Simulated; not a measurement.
Single-point calculation of Hg₃O₂

System: Hg₃O₂ (R-3c, 10 atoms in the cell).
Method: DFT, PBE, plane waves, PAW.

The structure was made by swapping elements on the sites of another compound; it need not be a known phase.

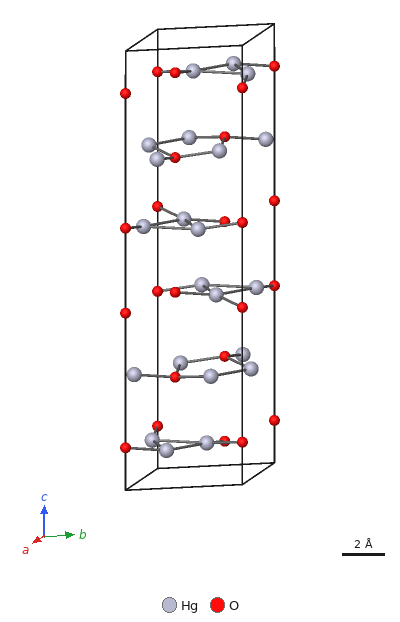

**Figure 1.** The structure (ball-and-stick view of the cell 3 times as large as that of the calculation, set on its symmetry axes, seen slightly off an axis). Near neighbours in the crystal (not all of them lie inside the picture): Hg has 2 Hg at 2.75 Å and 2 O at 2.19 Å; O has 3 Hg at 2.19 Å.

Input
```yaml
crystal:
  lattice:
    - [2.9434183353, 1.6993833682, 7.2612273937]
    - [-2.9434183353, 1.6993833682, 7.2612273937]
    - [0.0, -3.3987667365, 7.2612273937]
  atoms:
    - { symbol: Hg, position: [0.0201408545, 0.4798591455, 0.75] }
    - { symbol: Hg, position: [0.75, 0.0201408545, 0.4798591455] }
    - { symbol: Hg, position: [0.4798591455, 0.75, 0.0201408545] }
    - { symbol: Hg, position: [0.9798591455, 0.5201408545, 0.25] }
    - { symbol: Hg, position: [0.25, 0.9798591455, 0.5201408545] }
    - { symbol: Hg, position: [0.5201408545, 0.25, 0.9798591455] }
    - { symbol: O, position: [0.9033631267, 0.9033631267, 0.9033631267] }
    - { symbol: O, position: [0.5966368733, 0.5966368733, 0.5966368733] }
    - { symbol: O, position: [0.0966368733, 0.0966368733, 0.0966368733] }
    - { symbol: O, position: [0.4033631267, 0.4033631267, 0.4033631267] }
basis:
  ecutwfc: "30 meV"
kpoints:
  mp_grid: { grid: [6, 6, 6] }
hamiltonian:
  xc: pbe
scf:
  occupations: { method: gaussian, width: 0.02 }
  max_iter: 100
output:
  forces: true
  eigenvalues: true
  stress: true
```

Run as:
```bash
dft run input.yaml --threads 1 --pin off --max-ram 2560MiB --backend cpu --events-out ev --progress --plain --runs-dir out
```

Log
```
Error: inconsistent input (basis.ecutwfc, kpoints): the smallest per-k basis holds n_pw = 0 plane waves (k-point 1, counted from 0 among those solved) but the deck needs at least 73 band(s) per channel, and no run solves more bands than the smallest per-k basis has plane waves; raise basis.ecutwfc until the smallest per-k basis, which caps the automatic band count, holds at least 73 plane waves
```

What the run reported

| quantity | value |
| --- | --- |
| outcome | refused by the program |
| space group (tolerance 0.01 Å) | R-3c (167) |
| hardware | 1 thread of AMD EPYC (Zen 5), 176 GiB of memory available, shared host |

What went wrong

This input holds a deliberate fault: a cutoff in the wrong unit (`basis.ecutwfc`). The program refused the input: “inconsistent input (basis.ecutwfc, kpoints): the smallest per-k basis holds n_pw = 0 plane waves (k-point 1, counted from 0 among those solved) but the deck needs at least 73 band(s) per channel, and no run solves more bands than the smallest per-k basis has plane waves …”

The run behind this (10 atoms in its input) lasted 0.05 s of wall time on one thread of AMD EPYC 9R45 (Zen 5). The machine was shared, and the program was a development build.
